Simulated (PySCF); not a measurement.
## Electronic structure of C3H13NSi3 in real space

Input

```
{"job": {"kind": "nmr", "xc": "PBE0", "basis": "pcSseg-1"}, "charge": 0, "multiplicity": 1}
N      3.135744     0.916460     1.261501
Si     2.254180    -0.054911     0.134048
C      0.554607     0.562296    -0.556013
C     -0.427810    -0.228353     0.343808
C     -1.659662    -0.741910    -0.393433
Si    -2.734179     0.634180    -1.147665
Si     0.771203    -1.554274     1.096037
H      2.698356     1.180333     2.129587
H      3.691424     1.683759     0.917801
H      3.245751    -0.289671    -0.922815
H      0.358711     1.634931    -0.536962
H      0.430063     0.247194    -1.593245
H     -0.772121     0.435665     1.145329
H     -1.344115    -1.435925    -1.177072
H     -2.268289    -1.326348     0.302615
H     -2.065658     1.275117    -2.282293
H     -3.998956     0.060454    -1.616434
H     -3.011543     1.645905    -0.123582
H      0.581225    -2.874229     0.479328
H      0.555919    -1.759993     2.536423
```

Launched as:

```sh
OMP_NUM_THREADS=1 python probes_run.py task.json out
```

Geometry: GFN2-xTB.

These are results of PBE0/pcSseg-1, SCF density, gas phase, non-relativistic in PySCF, not measurements.

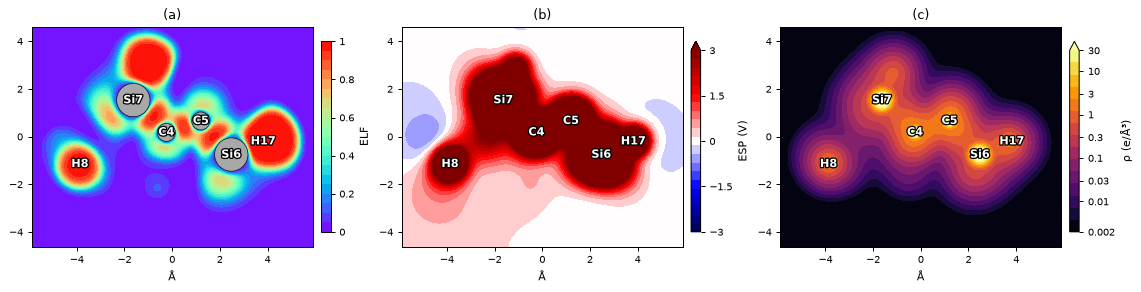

Figure 1. (a) electron localisation function; (b) molecular electrostatic potential; (c) total electron density on the plane of atoms C5, C4 and Si7. Grey discs cover the atomic cores in the ELF map.

Read the bonding off the picture.

Answer. The plane passes through C, Si and H nuclei. C–C (1.52 Å): ρ at the midpoint is about 1.6 e/Å³; the ELF peaks at about 0.95 between the atoms; localised, covalent bonding. C–Si (1.90 Å): the density is about 0.92 e/Å³ at the midpoint; the ELF peaks at about 0.95 between the atoms, as expected for a shared electron pair. Si–H (1.47 Å): ρ at the midpoint is about 0.8 e/Å³; the ELF climbs to about 1 towards the hydrogen, as it does in any bond to H. In this plane, outside the dense part of the molecule, the potential is most negative (−0.7 V) near N1, which lies off the plane.

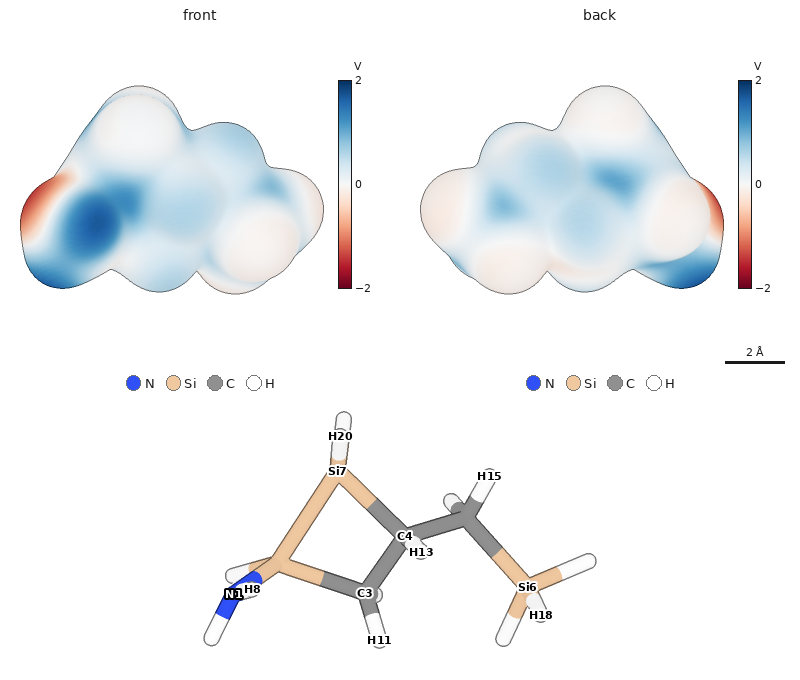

Figure 2. The electrostatic potential painted on the density surface at 0.002 e/bohr³, seen from the front and from behind; red is negative and blue positive. The bare structure is drawn below in the same view.

Where is the surface potential most negative and most positive?

Answer. The most negative region (about −1.3 V, or −30 kcal/mol for a unit charge) lies over N1, the most positive (about +1.6 V, or +37 kcal/mol for a unit charge) over H8 and H9. N1 is a likely acceptor of a hydrogen bond.

What dipole moment does the calculation give?

Answer. Its dipole moment is 1.24 D.

The PBE0/pcSseg-1 NMR shielding run behind this (20 atoms in its input) took 2.8 min of wall time on one thread of Intel Xeon at 2.5 GHz, with a peak memory of 0.91 GiB. The host was shared with other jobs.
